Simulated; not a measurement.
# Neighbours in CdCl₂, shell by shell

CdCl₂, tetragonal, space group I4₁/acd (No. 142), a = 6.559 Å and c = 12.659 Å. The picture shows the structure after relaxing cell and atoms with LDA.

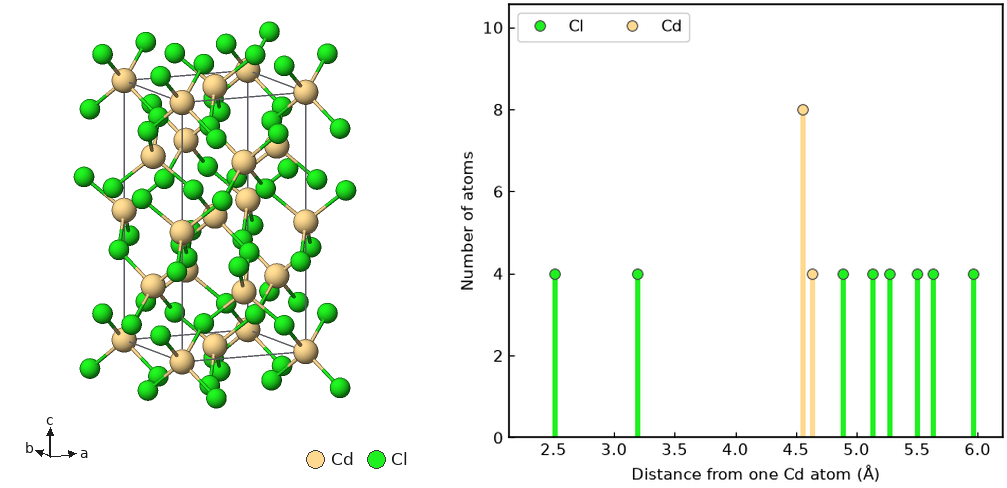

Counting outward from one Cd, the atoms come in shells: 4 Cl at 2.51 Å, 4 Cl at 3.19 Å, 8 Cd at 4.56 Å and 4 Cd at 4.64 Å. These are the distances at which a pair distribution function of the crystal peaks. The nearest other Cd atoms lie 4.56 Å away, 1.82 times as far as the first shell.

```
distance (Å)  element  atoms
       2.508       Cl      4
       3.189       Cl      4
       4.557       Cd      8
       4.638       Cd      4
       4.890       Cl      4
       5.130       Cl      4
       5.272       Cl      4
       5.496       Cl      4
       5.628       Cl      4
       5.963       Cl      4
```

The structure was constructed for the calculation and doesn't come from an experiment.

Cost of the run (cell relaxation, LDA, CdCl2, 12 atoms, k-mesh 4×4×4, cutoff 420 eV): 24 s of wall time on 4 threads of Intel Xeon Platinum 8488C (Sapphire Rapids), shared host.
